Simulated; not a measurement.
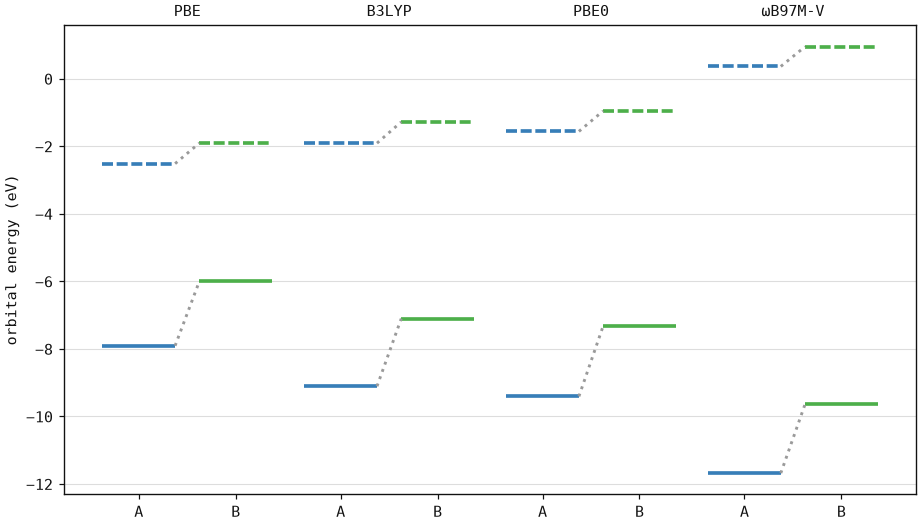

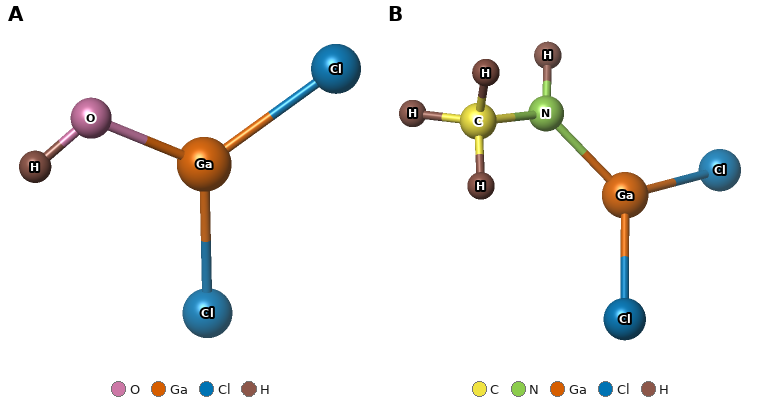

One change: A, GaHOCl₂ (SMILES [OH][Ga]([Cl])[Cl]), becomes B, CH₄Cl₂GaN (SMILES C[NH][Ga]([Cl])[Cl]). OH on Ga is replaced by CH₄N (bound through N). HOMO (solid) and LUMO (dashed) computed in def2-TZVPP at PBE0-D4/def2-TZVP geometries, both minima by their frequencies, gas phase. Empty levels above zero depend strongly on the basis.

### What does the change do to HOMO and LUMO?

PBE: the HOMO rises by 1.91 eV, the LUMO rises by 0.61 eV, and the separation goes from 5.39 to 4.09 eV. B3LYP: the HOMO rises by 2.00 eV, the LUMO rises by 0.63 eV, and the separation goes from 7.20 to 5.83 eV. PBE0: the HOMO rises by 2.08 eV, the LUMO rises by 0.61 eV, and the separation goes from 7.85 to 6.37 eV. ωB97M-V: the HOMO rises by 2.04 eV, the LUMO rises by 0.59 eV, and the separation goes from 12.04 to 10.59 eV.

### Do the functionals agree on the effect?

They agree on the direction for both levels; the HOMO shift lies between 1.91 and 2.08 eV and the LUMO shift between 0.59 and 0.63 eV, while the separations themselves differ by up to 6.7 eV between functionals.

Known limits of this run: one conformer of each flexible molecule.
